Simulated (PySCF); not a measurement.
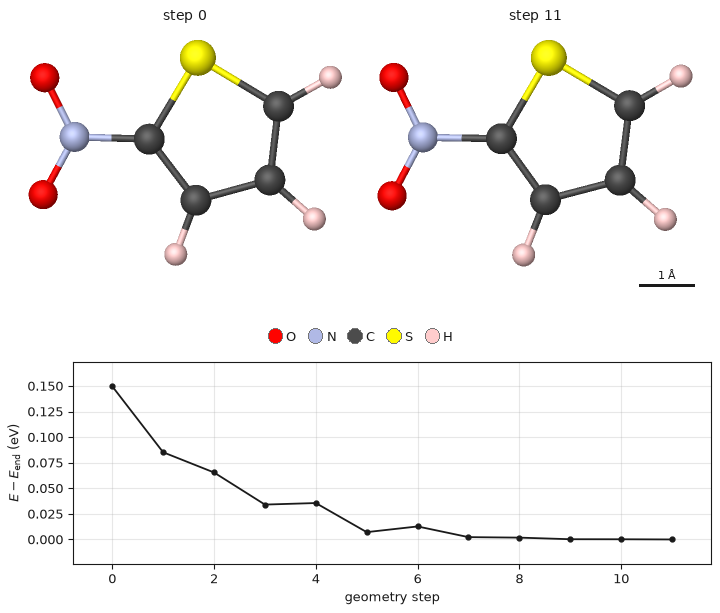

First and last geometry of a relaxation of C4H3NO2S, with the history of the run. A ball-and-stick model, seen face on.

The start comes from GFN2-xTB. Its atoms were then displaced at random by about 0.01 Å.

Level of theory: PBE0-D3(BJ)/def2-SVP geometry optimisation, gas phase (PySCF 2.14.0, density-fitted response routines). 

Question: What do the curves and the structures tell?

Answer: It converged. The energy falls by 0.150 eV in 11 geometry steps. The largest move after the best rigid fit is that of a C atom, 0.041 Å. Largest moves by element: C 0.041 Å, H 0.040 Å, N 0.030 Å, O 0.030 Å, S 0.018 Å. Some distances before and after: C–N 1.368 → 1.436 Å, C–C 1.401 → 1.372 Å, C–H 1.060 → 1.089 Å, C–S 1.741 → 1.720 Å. Bond angles that change, for instance: N–C–C 128.9° → 126.5°, C–C–S 111.6° → 113.7°.

```
step  E − E(0), eV
   0        0.0000
   1       -0.0645
   2       -0.0842
   3       -0.1156
   4       -0.1141
   5       -0.1425
   6       -0.1370
   7       -0.1474
   8       -0.1479
   9       -0.1495
  10       -0.1495
  11       -0.1497
```

Timing: the PBE0-D3(BJ)/def2-SVP geometry optimisation behind this (11 atoms in its input) took 2 min of wall time on one thread of Intel Xeon Platinum 8259CL, with a peak memory of 0.51 GiB. The host was shared, so the time is rough.
